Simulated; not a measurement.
**Run report: Ti3B, single-point calculation**

- system: Ti3B (P4/mmm, 4 atoms in the cell)
- method: DFT PBE, scalar-relativistic, plane waves, PAW, no spin polarisation

The structure was made by swapping elements on the sites of another compound; it need not be a known phase. It belongs to a series of runs on one base structure; here: Cu3Pd type (P4/mmm, No. 123). Figures and captions count atoms from 1; the log counts them from 0 in places.

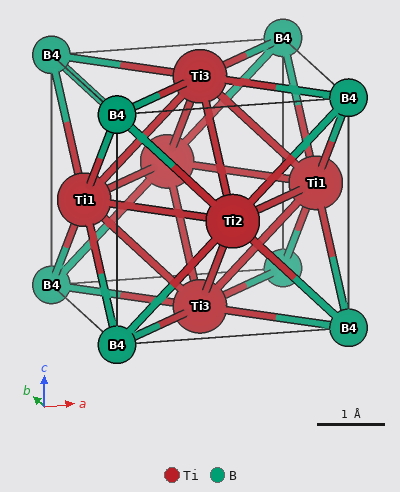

Fig. 1: The input geometry (ball-and-stick view of the cell of the calculation, seen slightly off an axis; atoms are numbered from 1 in the order of the input). Near neighbours in the crystal (not all of them lie inside the picture): Ti has 4 B at 2.56 to 2.58 Å and 8 Ti at 2.56 to 2.58 Å; B has 12 Ti at 2.56 to 2.58 Å.

Input file:
```yaml
crystal:
  lattice:
    - [3.6432733226, 0.0, 0.0]
    - [0.0, 3.6432733226, 0.0]
    - [0.0, 0.0, 3.6058255579]
  atoms:
    - { symbol: Ti, position: [0.0, 0.5, 0.5] }
    - { symbol: Ti, position: [0.5, 0.0, 0.5] }
    - { symbol: Ti, position: [0.5, 0.5, 0.0] }
    - { symbol: B, position: [0.0, 0.0, 0.0] }
basis:
  ecutwfc: 420
kpoints:
  mp_grid: { grid: [6, 6, 6] }
hamiltonian:
  xc: pbe
scf:
  occupations: { method: gaussian, width: 0.1 }
  lower_state_search: "off"
output:
  forces: true
  stress: true
  eigenvalues: true
```

Command:
```bash
dft run input.yaml --threads 1 --pin off --max-ram 2560MiB --backend cpu --events-out ev --progress --plain --runs-dir out
```

Output:
```
Engine: dft, x86_64-unknown-linux-gnu
Pseudopotentials: kind: paw
Pseudopotential: Ti, paw, valence charge 12, recommended cutoff 420 eV (normal), Ti.paw
Pseudopotential: B, paw, valence charge 3, recommended cutoff 420 eV (normal), B.paw
Functional definition: PBE
  parameter kappa = 0.804
  parameter beta = 0.06672455060314922
  exchange = pbe_x(kappa = kappa, mu = beta*pi^2/3)
  correlation = pbe_c(beta = beta)
Crystal: 4 atoms, lattice volume = 47.862 Å³
Basis set: ecut = 420 eV, 941 PW (Γ), exchange–correlation on 50×50×50 points (8 copies of the dense FFT grid, shifted against one another)
Bands: 24, of which v1, the nominal top of the filled ones, is band 20 counted from 1 (19 counted from 0)
Symmetry: 16 space group operations
Space group: P4/mmm (ITA 123), of the structure as read, at distance tolerance 3.6e-5 Å
k-points: 40 of 216
Non-local potential: Ti, projectors of the file, l = 0: 3, l = 1: 2, l = 2: 3, l = 3: 1
Non-local potential: B, projectors of the file, l = 0: 2, l = 1: 2, l = 2: 1
PAW form: soft (Blöchl's): semilocal exchange-correlation on the pseudo side does not see the compensation charge
PAW one-centre angular grid: Ti, 590 points (default); XC on 64 Gauss nodes
PAW one-centre angular grid: B, 110 points (default); XC on 64 Gauss nodes
Initial density: superposition of atomic densities (neutral atoms: chi_scale 0, normalization atom), corrected by the library's trained network
Initial wavefunctions: pseudopotential atomic-orbital guess
Functional: x = pbe(κ = 0.804, μ = 0.2195149727645171), c = pbe(β = 0.06672455060314922)
SCF iter   1: F=—  HF=-7654.581899 eV  |F-HF|=—  |Δ(HF+E_count)|=         —  Δρ=5.31e-3  dr2=6.99e-3  ethr=1.77e-3  ⟨swp⟩=4.0  Hψ=3808  notcnv=0
preconditioner: auto → Kerker (q_TF=auto, 2.637 Å⁻¹)  [metal: Δε(μ)=0.027 eV  Ē_g=4.099 eV  σ=0.100 eV  W_gap=0.15  n_scr=18 (ndim 8)  ℏωp=20.8 eV  f_vac=0.000  D(μ)=3.99/eV (n_scr^D=48)]
SCF iter   2: F=—  HF=-7654.581219 eV  |F-HF|=—  |Δ(HF+E_count)|=   6.80e-4  Δρ=3.06e-3  dr2=2.32e-3  ethr=1.79e-5  ⟨swp⟩=1.1  Hψ=1295  notcnv=0
SCF iter   3: F=—  HF=-7654.581069 eV  |F-HF|=—  |Δ(HF+E_count)|=   1.50e-4  Δρ=4.23e-4  dr2=8.44e-5  ethr=5.95e-6  ⟨swp⟩=2.0  Hψ=1126  notcnv=0
SCF iter   4: F=—  HF=-7654.581038 eV  |F-HF|=—  |Δ(HF+E_count)|=   3.12e-5  Δρ=9.90e-5  dr2=4.33e-6  ethr=2.16e-7  ⟨swp⟩=2.3  Hψ=1152  notcnv=0
SCF iter   5: F=—  HF=-7654.581037 eV  |F-HF|=—  |Δ(HF+E_count)|=   9.85e-7  Δρ=1.75e-5  dr2=1.21e-7  ethr=1.11e-8  ⟨swp⟩=2.1  Hψ=1236  notcnv=0
SCF iter   6: F=-7654.581037 eV  HF=-7654.581037 eV  |F-HF|=1.12e-9  |Δ(HF+E_count)|=   1.33e-9  Δρ=2.73e-6  dr2=2.75e-9  ethr=2.56e-10  ⟨swp⟩=5.4  Hψ=3438  notcnv=0
SCF 1 converged in 6 iterations: F = -7654.581037 eV  dr2 = 2.75e-9
  greatest PAW one-centre occupation: 0.999 electrons in one spin orbital (limit 2), on the Ti atom at site 1 (counted from 0), in its partial waves of l = 0
```

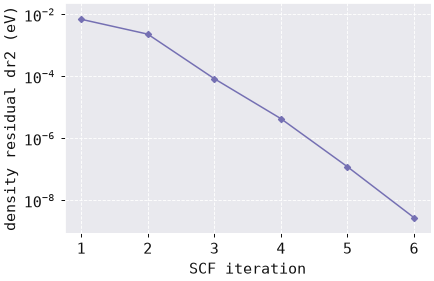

Fig. 2: Convergence of the self-consistent field: density residual dr2 against the SCF iteration. The residual falls at every step.

```
SCF converged after 6 iterations
Free energy (F): -7654.581037 eV
Harris-Foulkes:  -7654.581037 eV  (|F-HF|=1.12e-9)
Internal energy: -7654.561079 eV  (E = F + TS)
E sigma→0 (E₀):  -7654.571058 eV
Entropy (-TS):   -0.019958 eV (-4.990 meV/atom)
Fermi energy:    16.373904 eV
--- Per-component energies (eV) ---
  E_band       = -321.854451
  E_kinetic    = 883.877635
  E_local      = -2275.662534  (includes V_loc(G=0)·N_el)
  E_nonlocal   = 39.619498
  E_hartree    = 982.479965
  E_xc         = -330.018656
  E_vxc        = -411.557977  (∫ρ·V_xc dr)
  E_paw        = -3226.076393  (= ΣΔE_a)
  E_vpaw       = -523.090618  (= ΣTr[D̂ρ^β])
  E_aug_tail   = 0.000381  (compensation charges beyond the density's cutoff)
  E_ewald      = -3728.780975
  E_smearing   = -0.019958  (= −TS)
  E_closure    = -0.000000  (closes the sum)
  Σ components = -7654.581037   (vs F -7654.581037, Δ=0.00e0)
--- Forces (eV/Å), atoms counted from 1 ---
  atom   1  Ti     0.00000000     0.00000000     0.00000000
  atom   2  Ti    -0.00000000    -0.00000000     0.00000000
  atom   3  Ti     0.00000000     0.00000000     0.00000000
  atom   4  B     -0.00000000     0.00000000     0.00000000
  max |Σ_I F_I| component: 2.50e-29 eV/Å
--- Stress (GPa, compression-positive) ---
       20.047041       0.000000       0.000000
        0.000000      20.047041       0.000000
        0.000000       0.000000      21.307787
  P = ⅓ Tr σ = 20.4673 GPa (204.673 kbar)
--- Band table (eV; the first three rows and the last of 40) ---
  k-point 0: bands = ["-40.0027", "-39.5109", "-39.4925", "-16.7481", "-16.7481", "-16.7406", "-15.9214", "-15.9115", "-15.9115", "-15.4127", "-15.4127", "-15.4053", "7.3179", "11.8269", "14.2623", "14.3041", "14.5130", "14.5344", "14.5344", "16.7682", "16.7682", "16.8950", "18.9251", "18.9251"]
  k-point 1: bands = ["-39.9729", "-39.5228", "-39.5102", "-16.6958", "-16.6958", "-16.6691", "-15.9333", "-15.9309", "-15.9309", "-15.5100", "-15.4515", "-15.4515", "7.6382", "12.1359", "13.7354", "14.4933", "14.4933", "14.6226", "14.6478", "16.5866", "16.5866", "16.9946", "18.7282", "19.5784"]
  k-point 2: bands = ["-39.8960", "-39.6009", "-39.5087", "-16.5669", "-16.5669", "-16.4667", "-15.9967", "-15.9967", "-15.9571", "-15.7781", "-15.5267", "-15.5267", "8.4811", "12.2082", "13.1248", "14.3064", "14.3064", "14.9697", "15.5348", "16.8000", "16.8000", "17.4066", "18.1898", "19.2999"]
  k-point 39: bands = ["-39.6659", "-39.6659", "-39.6558", "-17.2058", "-16.6890", "-16.6890", "-16.6641", "-15.4950", "-15.4713", "-15.4713", "-15.4244", "-15.3861", "9.0525", "14.1080", "14.1080", "14.1552", "14.8252", "14.8560", "14.8560", "17.1095", "17.2176", "17.2176", "18.7791", "18.7956"]
```

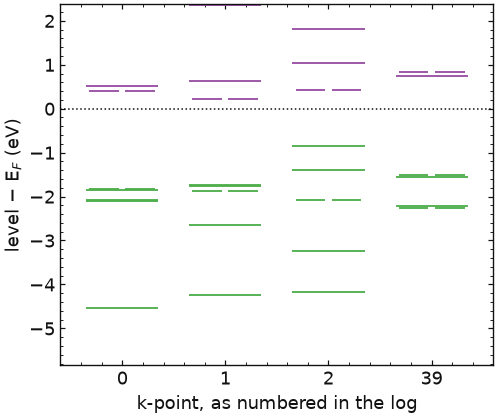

Fig. 3: Kohn–Sham levels near the Fermi level (dotted) at the few k-points that the log prints; levels within 0.02 eV of each other stand side by side. The system is metallic on the full mesh.

Key numbers:

- outcome: converged
- space group (tolerance 0.01 Å): P4/mmm (123)
- electrons treated: 39
- free energy: −7654.5810 eV
- Fermi energy: 16.374 eV
- gap on the k-point mesh: none (metallic)
- pressure: 20.47 GPa
- largest force (length of the vector): under 0.001 eV/Å
- hardware: 1 thread of Intel Xeon (Granite Rapids), 176 GiB of memory available, shared host
- wall time: 2.5 s
- peak memory: 0.35 GiB

Remarks:

The cell is under a pressure of 20 GPa at this level, so it is not at its equilibrium volume.
